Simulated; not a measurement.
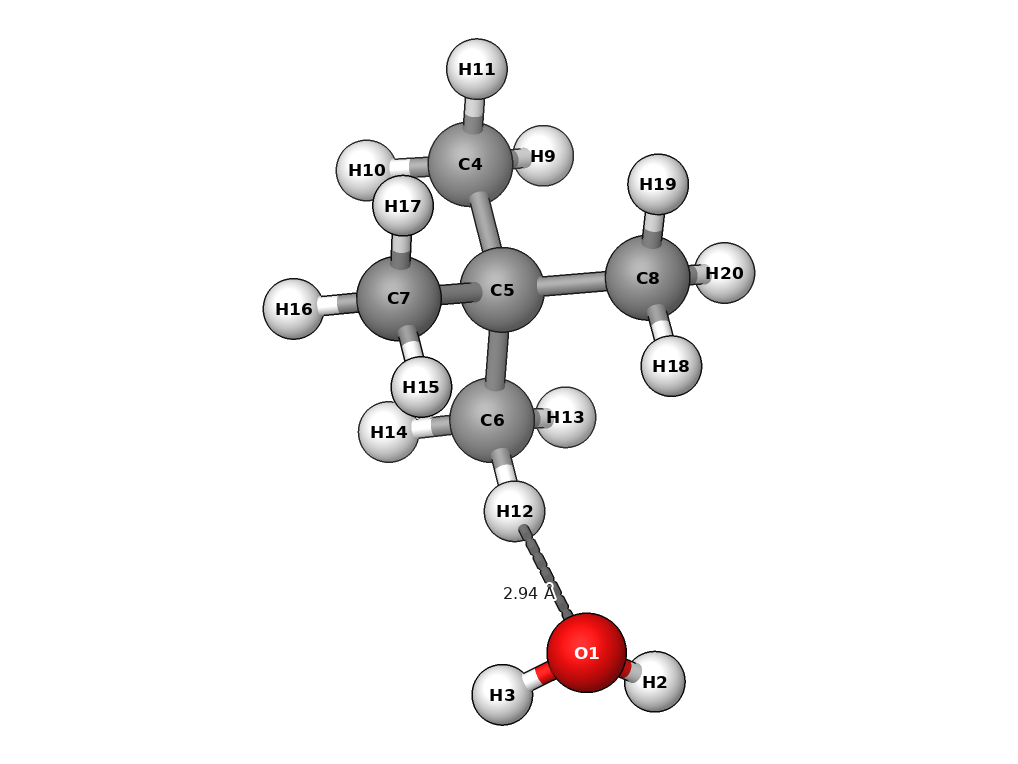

Two molecules or ions; the broken line marks their closest contact (measured against van der Waals radii). Geometry: a pair of rigid molecules at a changed separation. Program: an electronic-structure code.

Which two species are they?

Answer. H2O and C5H12 (`CC(C)(C)C.O`).

Give the counterpoise-corrected interaction energy (kJ/mol, monomers kept as in the pair) with ωB97M-V/def2-TZVPPD; r2SCAN-D4/def2-TZVPPD; PBE-D4/def2-TZVPPD; B3LYP-D4/def2-TZVPPD; PBE0-D4/def2-TZVPPD.

```
                level  interaction energy (kJ/mol)
  ωB97M-V/def2-TZVPPD                         −4.4
r2SCAN-D4/def2-TZVPPD                         −4.8
   PBE-D4/def2-TZVPPD                         −4.9
 B3LYP-D4/def2-TZVPPD                         −2.9
  PBE0-D4/def2-TZVPPD                         −4.4
```

Time and hardware: 15 timed runs behind this (inputs of 3 to 20 atoms) needed 3.4 to 14 s of wall time each (median 8 s), on one NVIDIA H100 GPU, with 2 threads (processor not recorded). Some GPUs were shared, and the program was a development build.
